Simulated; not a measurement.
# States layer by layer in Sc/Ag(100)

The density of states of Sc/Ag(100), projected onto the atoms of each layer (LDA, 5 × 5 k-points in the plane). Symbols along the top name the layers, the dashed line is the Fermi level. The brightest or darkest 1 % of values share one colour.

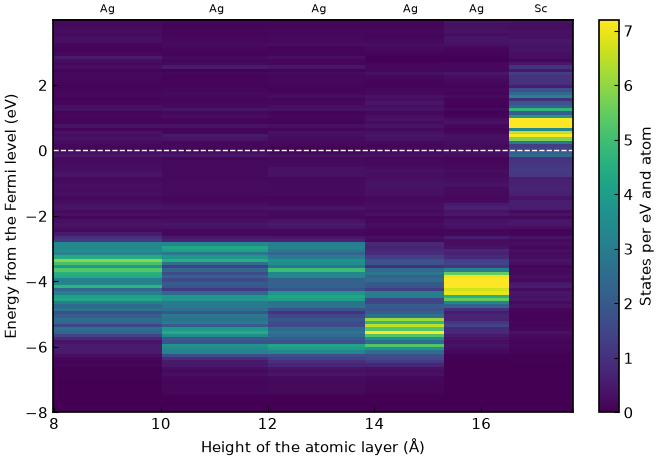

Within 1 eV of the Fermi level the Sc layer at 17.1 Å has the most states, 3.39 per eV and atom, and the Ag layers at 11.0 and 13.0 Å the fewest, 0.19. There is one Sc atom to 16.7 Å² of surface. Sc sits on the upper face alone, on top of metal atoms; whether it would rather sit elsewhere isn't told here. The lower face is bare.

Values given without a source come from calculations.

Run time: 5.6 min on 4 threads of Arm Neoverse V2, shared host (relaxation of atoms and DOS, LDA, ScAg8, 18 atoms, k-mesh 5×5×1, cutoff 420 eV).
